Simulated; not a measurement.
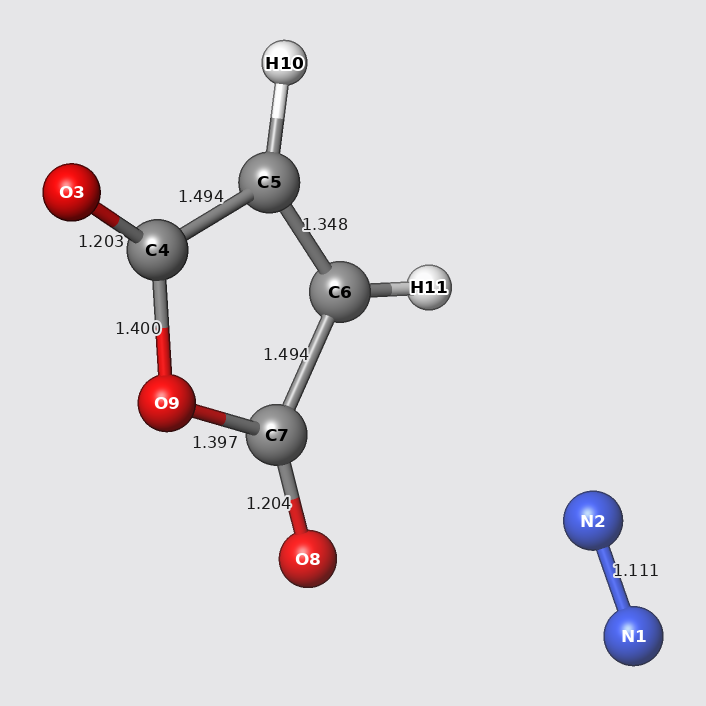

The numbers beside the sticks are distances in Å. Sticks don't show bond order. Computed geometry: PBE-D4/def2-SVP optimisation. No frequency run is at hand to confirm it as a minimum.

Q: Which of the marked bonds are single, double, triple or aromatic?

A: N1–N2 triple; O3–C4 double; C4–C5 single; C4–O9 single; C5–C6 double; C6–C7 single; C7–O8 double; C7–O9 single.

Q: Write the SMILES.

A: N#N.O=C1C=CC(=O)O1

The calculation behind this (11 atoms in its input) took 54 s on one NVIDIA H100 GPU, with 3 threads (processor not recorded). The GPU was shared with other jobs. The program was a development build.
